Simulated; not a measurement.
# C2H9NOSi: what the fields show

```
atom    x (Å)    y (Å)    z (Å)
   C  -1.3671   0.5205   0.3998
   N  -0.0732  -0.0359   0.0549
  Si   0.1992  -1.7345   0.1194
   C   0.7697   0.8368  -0.7055
   O   1.2099   1.9523   0.0326
   H  -1.2448   1.4972   0.8741
   H  -1.8835  -0.1327   1.1064
   H  -2.0126   0.6467  -0.4805
   H   1.6671  -1.9543   0.0431
   H  -0.4420  -2.5158  -0.9813
   H  -0.3528  -2.2509   1.3999
   H   1.6201   0.2558  -1.0858
   H   0.2377   1.2676  -1.5632
   H   1.6596   1.6182   0.8150
```

Geometry: PBE0-D4/def2-TZVP.

Level of theory: RKS PBE0-D4/def2-TZVPP.

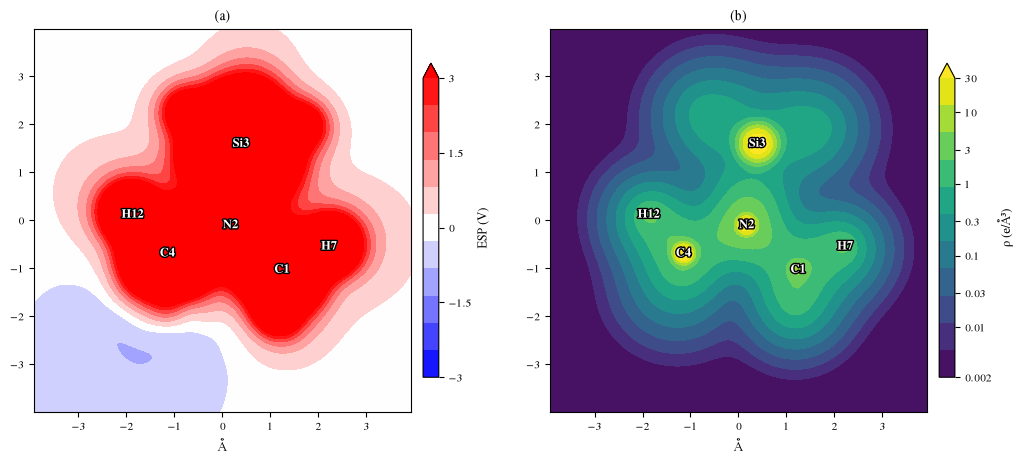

Figure 1. (a) molecular electrostatic potential; (b) electron density on the plane of atoms N2, C4 and H12.

Q: Interpret the plot.

A: The plane passes through C, N, Si and H nuclei.
C–N (1.43 Å): ρ at the midpoint is about 2 e/Å³.
Si–N (1.72 Å): ρ is about 1.1 e/Å³ halfway.
C–H (1.09 Å): ρ at the midpoint is about 2 e/Å³.
In this plane, outside the dense part of the molecule, the potential is most negative (−0.8 V) near O5, which lies off the plane.

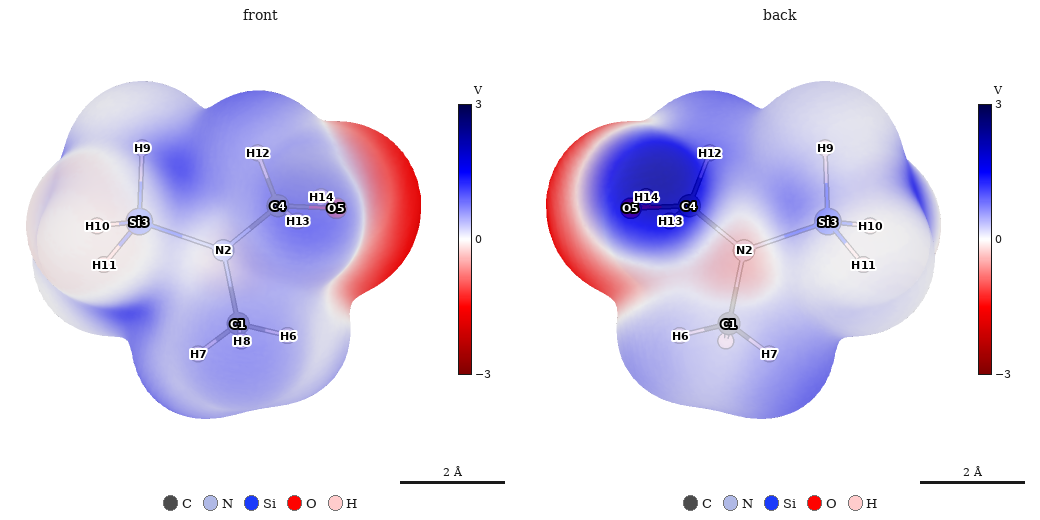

Figure 2. The electrostatic potential painted on the density surface at 0.002 e/bohr³, seen from the front and from behind; the colour scale runs from red (negative) to blue (positive).

Q: Where is the surface potential most negative and most positive?

A: The most negative region (about −1.6 V) lies over O5, the most positive (about +2.2 V) over H14. O5 is a likely acceptor of a hydrogen bond.

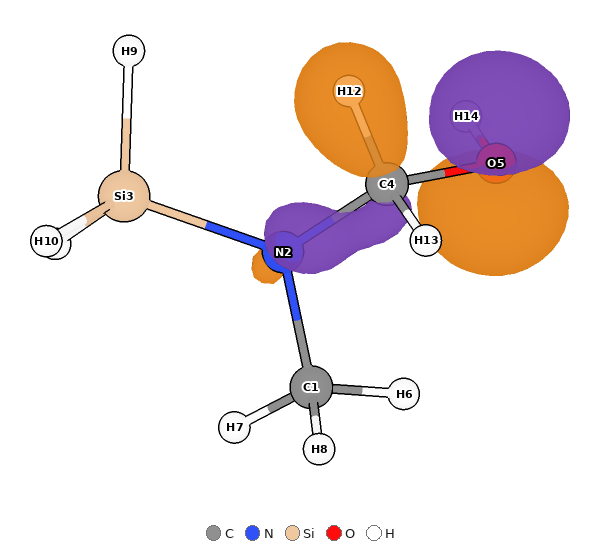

Figure 3. The HOMO−1 at ±0.2 Å⁻³ᐟ² (orange and purple are the two phases), seen at a tilt.

Q: Where does this orbital lie, and at what energy?

A: It lies mainly on O5 (about 65 %), C4 (about 10 %) and H12 (about 10 %). Its energy is −8.31 eV.

Timing: the PBE0-D4/def2-TZVPP single point behind this (14 atoms in its input) took 1.9 s of wall time on 4 threads of Intel Xeon 6975P-C. Command: `dft run in.yaml --threads 4 --pin off --events-out ev --progress --plain --max-ram 10444MiB`. The host was shared, so the time is rough. The program was a development build.
